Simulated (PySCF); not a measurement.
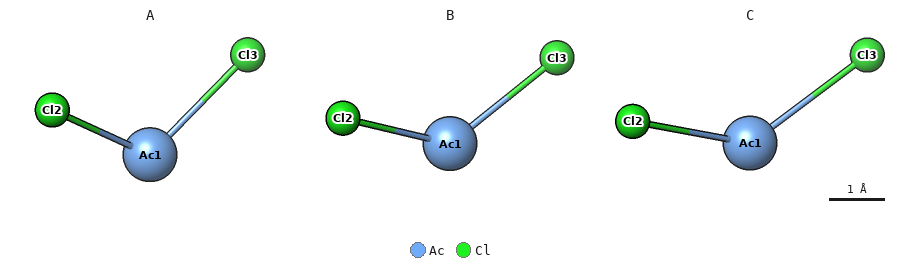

3 geometries from one relaxation of AcCl₂ (charge +1), in shuffled order. A ball-and-stick model, seen at a tilt.

Method: RKS PBE0, Ac Stuttgart RSC 1997 with ECP60, Cl def2-SVP; non-relativistic Hamiltonian with scalar-relativistic core potentials; density fitting in PySCF 2.14.0. Settings: symmetry kept (C2v).

### Order the frames from highest to lowest energy.

C, B, A. They are steps 0, 2, 7, at +44.8 kJ/mol, +7.33 kJ/mol relative to the last. The largest moves after the best rigid fit, 0.44 Å, are those of Cl2 and Cl3. By element the largest moves are Cl 0.44 Å, Ac 0.24 Å. Some distances before and after: Ac1–Cl2 2.762 → 2.572 Å. Among the angles between lasting bonds that change: Cl2–Ac1–Cl3 131.8° → 109.4°. After 7 geometry steps the energy has fallen by 44.8 kJ/mol. The largest force component goes from 1.8 to 0.0025 eV/Å. Cost: 96 s on 2 threads of Intel(R) Xeon(R) Platinum 8259CL CPU @ 2.50GHz (Skylake/Cascade Lake) (shared host), peak memory 0.73 GiB.
